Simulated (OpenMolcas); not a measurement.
Excited-state calculation, with input and output: PH₂O₃ (charge −1) (part 1 of 4)

- system: PH₂O₃, charge −1, SMILES O=[PH]([O-])O
- method: MC-PDFT (tPBE)/6-31G** (OpenMolcas 26.06)

The geometry comes from this level: GFN2-xTB.

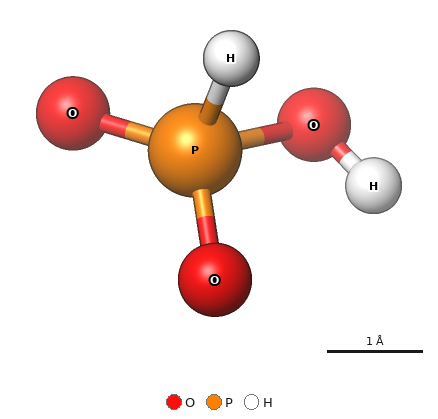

The input geometry (ball-and-stick view, seen at a tilt). Bond lengths as drawn: H–O 0.95 Å, H–P 1.41 Å and O–P 1.48 to 1.67 Å.

### Input
```
>>> EXPORT MOLCAS_PRINT=2

&gateway
 coord
 6
 bohr
 O      1.35088962    -2.56972517     1.77318671
 P      0.43004497    -0.69485230    -0.07974644
 O     -1.32227916    -1.42147089    -2.15946563
 O     -0.91277551     1.73038442     1.42258583
 H      2.49277553     0.65862625    -1.08935152
 H     -2.03863654     2.29703769     0.13279105
 basis=6-31G**
 group=NoSym
 ricd

&seward

&rasscf
 fileorb=$CurrDir/step2.RasOrb
 spin=1
 nactel=4 0 0
 inactive=19
 ras2=5
 ciroot=3 3 1
 orblisting=Few
 cmsi

&mcpdft
 ksdft=T:PBE
 mspdft
 lambda=0.25
```

Hardware: 1 thread of Arm Neoverse V2, 24 GiB of memory available, shared host.

Run as:
```bash
export MOLCAS_MEM=1860
pymolcas step14.inp > step14.log
```

### What the program printed
```
--- Start Module: gateway ---

                                              &GATEWAY

                       available to each process: 1.9 GB of memory, 1 thread

++    Symmetry information:
      ---------------------

                    Character Table for C1

                             E
                    a        1  x, y, xy, Rz, z, xz, Ry, yz, Rx, I
--

++    Basis set information:
      ----------------------

      Basis set label: O.6-31G**.........

      Electronic valence basis set:
      ------------------
      Associated Effective Charge   8.000000 au
      Associated Actual Charge      8.000000 au
      Nuclear Model: Point charge

      Shell  nPrim  nBasis  Cartesian Spherical Contaminant
         s      10       3        X
         p       4       2        X
         d       1       1        X

      Basis set label: P.6-31G**.........

      Electronic valence basis set:
      ------------------
      Associated Effective Charge  15.000000 au
      Associated Actual Charge     15.000000 au
      Nuclear Model: Point charge

      Shell  nPrim  nBasis  Cartesian Spherical Contaminant
         s      16       4        X
         p      10       3        X
         d       1       1        X

      Basis set label: O.6-31G**.........

      Electronic valence basis set:
      ------------------
      Associated Effective Charge   8.000000 au
      Associated Actual Charge      8.000000 au
      Nuclear Model: Point charge

      Shell  nPrim  nBasis  Cartesian Spherical Contaminant
         s      10       3        X
         p       4       2        X
         d       1       1        X

      Basis set label: H.6-31G**.........

      Electronic valence basis set:
      ------------------
      Associated Effective Charge   1.000000 au
      Associated Actual Charge      1.000000 au
      Nuclear Model: Point charge

      Shell  nPrim  nBasis  Cartesian Spherical Contaminant
         s       4       2        X
         p       1       1        X
--

++    Molecular structure info:
      -------------------------

                    ************************************************
                    **** Cartesian Coordinates / bohr, angstrom ****
                    ************************************************

     Center  Label                x              y              z                     x              y              z
        1      O1               1.350890      -2.569725       1.773187              0.714860      -1.359840       0.938330
        2      P2               0.430045      -0.694852      -0.079746              0.227570      -0.367700      -0.042200
        3      O3              -1.322279      -1.421471      -2.159466             -0.699720      -0.752210      -1.142740
        4      O4              -0.912776       1.730384       1.422586             -0.483020       0.915680       0.752800
        5      H5               2.492776       0.658626      -1.089352              1.319120       0.348530      -0.576460
        6      H6              -2.038637       2.297038       0.132791             -1.078800       1.215540       0.070270

                    ***************************************
                    *    InterNuclear Distances / bohr    *
                    ***************************************

               1 O1            2 P2            3 O3            4 O4            5 H5            6 H6
    1 O1       0.000000
    2 P2       2.792215        0.000000
    3 O3       4.891837        2.814933        0.000000
    4 O4       4.872170        3.153085        4.788839        0.000000
    5 H5       4.463214        2.665720        4.475108        4.365349        0.000000
    6 H6       6.153468        3.884709        4.426614        1.803394        4.971088        0.000000

                    *******************************************
                    *    InterNuclear Distances / angstrom    *
                    *******************************************

               1 O1            2 P2            3 O3            4 O4            5 H5            6 H6
    1 O1       0.000000
    2 P2       1.477577        0.000000
    3 O3       2.588649        1.489598        0.000000
    4 O4       2.578241        1.668540        2.534144        0.000000
    5 H5       2.361831        1.410638        2.368125        2.310043        0.000000
    6 H6       3.256275        2.055700        2.342463        0.954315        2.630587        0.000000

                    **************************************
                    *    Valence Bond Angles / degree    *
                    **************************************
                          Atom centers                 Phi
                      1 O1       2 P2       3 O3       121.48
                      1 O1       2 P2       5 H5       109.70
                      3 O3       2 P2       5 H5       109.45
--

            Nuclear Potential Energy            185.89322892 au

--- Stop Module: gateway /rc=_RC_ALL_IS_WELL_ ---

--- Start Module: seward ---

                                              &SEWARD

                       available to each process: 1.9 GB of memory, 1 thread

               SEWARD will generate:
                  Multipole Moment integrals up to order  2
                  Kinetic Energy integrals
                  Nuclear Attraction integrals (point charge)
                  One-Electron Hamiltonian integrals
                  Velocity integrals
                  Orbital angular momentum around ( -0.0045  -0.6756   0.1623 )
                  Velocity quadrupole around ( -0.0045  -0.6756   0.1623 )
                  RI decomposed two-electron repulsion integrals stored Cholesky style
                   - acCD auxiliary basis
                   - CD Threshold:   1.00E-04

                   Integrals are discarded if absolute value <: 1.00E-14
                   Integral cutoff threshold is set to       <: 1.00E-16

            Nuclear Potential Energy            185.89322892 au

      Basis set specifications :
      Symmetry species         a
      Basis functions           74

--- Stop Module: seward /rc=_RC_ALL_IS_WELL_ ---

--- Start Module: rasscf ---

                                              &RASSCF

                       available to each process: 1.9 GB of memory, 1 thread

      Header of the ONEINT file:
      --------------------------

      OrdInt status: non-squared

      Cartesian coordinates in angstrom:
      -----------------------------------------------------
      No.  Label        X            Y            Z
      -----------------------------------------------------
       1   O1         0.71486000  -1.35984000   0.93833000
       2   P2         0.22757000  -0.36770000  -0.04220000
       3   O3        -0.69972000  -0.75221000  -1.14274000
       4   O4        -0.48302000   0.91568000   0.75280000
       5   H5         1.31912000   0.34853000  -0.57646000
       6   H6        -1.07880000   1.21554000   0.07027000
      -----------------------------------------------------
      Nuclear repulsion energy =  185.89322892

++    Wave function specifications:
      -----------------------------

      Number of closed shell electrons          38
      Number of electrons in active shells       4
      Max number of holes in RAS1 space          0
      Max nr of electrons in RAS3 space          0
      Number of inactive orbitals               19
      Number of active orbitals                  5
      Number of secondary orbitals              50
      Spin quantum number                      0.0
      State symmetry                             1
--

++    Orbital specifications:
      -----------------------

      Symmetry species                           1
                                                 a
      Frozen orbitals                            0
      Inactive orbitals                         19
      Active orbitals                            5
      RAS1 orbitals                              0
      RAS2 orbitals                              5
      RAS3 orbitals                              0
      Secondary orbitals                        50
      Deleted orbitals                           0
      Number of basis functions                 74
--

++    CI expansion specifications:
      ----------------------------

      Number of CSFs                            50
      Number of spin combinations               55
      Number of determinants                   100
      Number of root(s) required                 3
      Root chosen for geometry opt.              3
      CI roots used                              1     2     3
      weights                                0.333 0.333 0.333
      highest root included in the CI            3
      max. size of the explicit Hamiltonian     50
--

++    Optimization specifications:
      ----------------------------

      RASSCF algorithm: LK RI/DF
      Maximum number of macro iterations       200
      Maximum number of SX iterations          100
      Threshold for RASSCF energy            1.000E-08
      Threshold for max MO rotation          1.000E-01
      Threshold for max BLB element          1.000E-04
      Level shift parameter                  5.000E-01
      Make Quasi-Newton update
--

      The MO-coefficients are taken from the file:
      step2.RasOrb
      Title: RASSCF average (pseudo-natural) orbitals

      Total molecular charge   -1.00

      ************************************************************************************************************************
      *                                            Wave function control section                                             *
      ************************************************************************************************************************

                                         RASSCF iterations: Energy and convergence statistics
                                         ----------------------------------------------------

          iter iter root      energy       change     param      element    value   shift minimum  type update hh:mm:ss
 Nr of preliminary CI iterations:   1
        1   1    5    0  -566.38249191    0.00E+00   2.67E-05   22  32 1  4.23E-06   0.23   0.00    SX    NO    0:00:00
        2   1    4    0  -566.38249191   -4.98E-10  -7.80E-06   22  32 1  3.65E-06   0.23   0.00    SX    NO    0:00:00
        3   1    4    0  -566.38249191   -2.05E-10   4.75E-06   22  32 1  3.17E-06   0.23   0.00    SX    NO    0:00:00
        4   1    4    0  -566.38249191   -1.16E-10  -4.01E-06   22  32 1  2.68E-06   0.23   0.00    SX    NO    0:00:00
      Convergence after  4 iterations
        5   1    4    0  -566.38249191   -7.29E-11  -4.01E-06   22  32 1  2.27E-06   0.23   0.00    SX    NO    0:00:00

    CMS INTERMEDIATE-STATE OPTIMIZATION
     START MATRIX          XMS INTERMEDIATE STATES
     OPT ALGO                               NEWTON
     Q_a-a THRESHOLD                      1.00E-08
     GRAD  THRESHOLD                      1.00E-10
     MAX CYCLES                                100
     MIN CYCLES                                  5
 =======================================================================
      Cycle       Q_a-a        Difference  # Pos.     Largest    Step
                                           Hessian    Gradient   Scaled
 -----------------------------------------------------------------------
         0     12.93244565     0.00E+000      0     0.0000E+000   1.0
         1     12.93966339     7.22E-003      1     9.3499E-002   1.0
         2     12.93979264     1.29E-004      0     1.2136E-002   1.0
         3     12.93981503     2.24E-005      0     3.5051E-004   1.0
         4     12.93981731     2.29E-006      0     7.5207E-005   1.0
         5     12.93981731     9.16E-010      0     3.2735E-006   1.0
         6     12.93981731     3.55E-015      0     1.1588E-009   1.0
         7     12.93981731    -8.88E-015      0     5.5827E-016   1.0
    CONVERGENCE REACHED
 =======================================================================

 =======================================================================

           Do_Rotate.txt is found in scratch directory.
           Following properties are for CMS intermediate states.

 =======================================================================

      ************************************************************************************************************************
                                                      Wave function printout:
                       occupation of active orbitals, and spin coupling of open shells (u,d: Spin up or down)
      ************************************************************************************************************************

      Note: transformation to natural orbitals
      has been made, which may change the order of the CSFs.

      printout of CI-coefficients larger than  0.05 for root  1
      energy=    -566.582071
      conf/sym  11111     Coeff  Weight
             1  22000  -0.97459 0.94982
             2  2ud00   0.09216 0.00849
             3  2u0d0  -0.10748 0.01155
             7  u200d   0.11634 0.01354
            10  20020   0.06422 0.00412
            18  ud0ud  -0.05703 0.00325
            25  02002   0.06745 0.00455
            28  uu0dd  -0.06147 0.00378

      printout of CI-coefficients larger than  0.05 for root  2
      energy=    -566.285835
      conf/sym  11111     Coeff  Weight
             1  22000  -0.07814 0.00611
             2  2ud00  -0.77511 0.60079
             5  u2d00  -0.61167 0.37414
             9  20ud0   0.05731 0.00328
            43  0ud02   0.05390 0.00290

      printout of CI-coefficients larger than  0.05 for root  3
      energy=    -566.279570
      conf/sym  11111     Coeff  Weight
             1  22000  -0.05852 0.00342
             2  2ud00  -0.60862 0.37042
             5  u2d00   0.77955 0.60770
            23  02u0d   0.06065 0.00368
            30  u0d20   0.05174 0.00268

      Natural orbitals and occupation numbers for root  1
      sym 1:   1.979272   1.980348   0.000182   0.019453   0.020745

      Natural orbitals and occupation numbers for root  2
      sym 1:   1.983916   1.101866   0.893673   0.004908   0.015637

      Natural orbitals and occupation numbers for root  3
      sym 1:   1.075461   1.984404   0.919978   0.015130   0.005027

      ************************************************************************************************************************
      *                                                    Final results                                                     *
      ************************************************************************************************************************

++    Final optimization conditions:
      ------------------------------

      Average CI energy                            -566.38249191
      RASSCF energy for state  3                   -566.27957008
      Super-CI energy                                -0.00000000
      RASSCF energy change                           -0.00000000
      Max change in MO coefficients              -8.386E-06
      Max non-diagonal density matrix element    -4.012E-06
      Maximum BLB matrix element                  2.274E-06
      (orbital pair  22,  32 in symmetry   1)
      Norm of electronic gradient            1.255E-01
--

      Final state energy(ies):
      ------------------------

::    RASSCF root number  1 Total energy:   -566.58207055
::    RASSCF root number  2 Total energy:   -566.28583511
::    RASSCF root number  3 Total energy:   -566.27957008

++    Molecular orbitals:
      -------------------

      Pseudonatural active orbitals and approximate occupation numbers

      Molecular orbitals for symmetry species 1: a

      Orbital                 1         2         3         4         5         6         7         8         9        10
      Energy           -79.8703  -20.4331  -20.3398  -20.3137   -7.3993   -5.2983   -5.2964   -5.2959   -1.2111   -1.1253
      Occ. No.           2.0000    2.0000    2.0000    2.0000    2.0000    2.0000    2.0000    2.0000    2.0000    2.0000
```

Cost: the OpenMolcas run behind this (6 atoms in its input) took 4.5 s (wall time) on one thread of Arm Neoverse V2. The machine was shared, so the time is rough.
